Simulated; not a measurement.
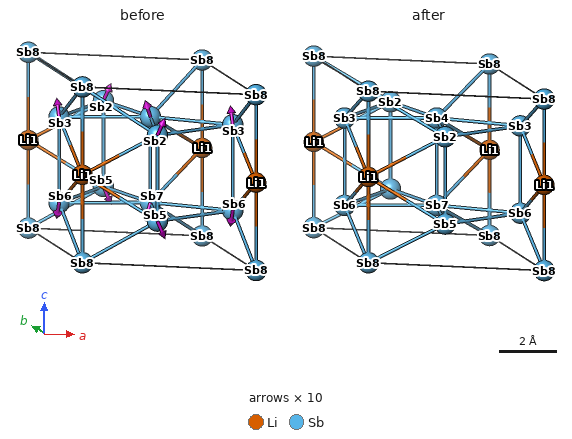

The structure of a crystal of LiSb7 (a generated structure, set up in P-62m) before (left) and after (right) a relaxation, at one scale. The purple arrows give the displacements (the part carried along by the change of the cell is left out), magnified 10 times.

Style: ball-and-stick. Shown: the cell of the calculation, slightly off an axis.

These are results of DFT PBE, scalar-relativistic, plane waves, PAW, not measurements.

Input file:
```yaml
crystal:
  lattice:
    - [6.3357065071, 0.0, 0.0]
    - [-3.1678532535, 5.4868827861, 0.0]
    - [0.0, 0.0, 6.4009385597]
  atoms:
    - { symbol: Li, position: [0.0, 0.0, 0.5] }
    - { symbol: Sb, position: [0.4319427135, 0.0, 0.7438679441] }
    - { symbol: Sb, position: [0.0, 0.4319427135, 0.7438679441] }
    - { symbol: Sb, position: [0.5680572865, 0.5680572865, 0.7438679441] }
    - { symbol: Sb, position: [0.4319427135, 0.0, 0.2561320559] }
    - { symbol: Sb, position: [0.0, 0.4319427135, 0.2561320559] }
    - { symbol: Sb, position: [0.5680572865, 0.5680572865, 0.2561320559] }
    - { symbol: Sb, position: [0.0, 0.0, 0.0] }
basis:
  ecutwfc: 420
kpoints:
  mp_grid: { grid: [9, 9, 6] }
hamiltonian:
  xc: pbe
scf:
  occupations: { method: gaussian, width: 0.1 }
output:
  forces: true
  stress: true
  eigenvalues: true
relax:
  adjacent_minimum: "off"
  f_tol: 0.01
  max_steps: 80
  cell: { stress_tol: 0.05 }
```

Launched with:
```bash
dft run input.yaml --threads 1 --pin off --max-ram 2560MiB --backend cpu --events-out ev --progress --plain --runs-dir out
```

Question: Describe what moved and what it gained.

Answer: The energy falls by 5.4 meV per atom in 4 accepted moves (8 points after the start). Largest force component: 0.034 eV/Å at the start, 0.0028 eV/Å at the end. Pressure: −0.13 GPa at the start and 0.00 GPa at the end. The line search rejected the trial steps at points 2, 4, 6 of the run, counted from 0. The SCF was repeated once at an unchanged geometry on a basis and grid sized afresh for the cell, which shifted the energy by less than 0.05 meV per atom at most. The largest moves relative to the cell, 0.072 Å, are those of Sb2, Sb3, Sb4, Sb5, Sb6 and Sb7. Sb5 goes along [1 0 −2]. Li stays in place. The volume changes by −0.1 %, with a = b 6.336 → 6.413 Å (+1.2 %), c 6.401 → 6.245 Å (−2.4 %). Among the contacts that change: Sb2–Sb5 3.279 → 3.067 Å, Li1–Sb8 3.200 → 3.122 Å, Li1–Sb2 3.151 → 3.218 Å, Sb2–Sb5 (another image) 3.122 → 3.177 Å. The space group stays P-62m (No. 189).

Run time: the PBE cell relaxation behind this (8 atoms in its input) took 7.7 min on one thread of Intel Xeon Platinum 8488C (Sapphire Rapids), with a peak memory of 0.8 GiB. The host was shared, so the time is rough. The program was a development build.
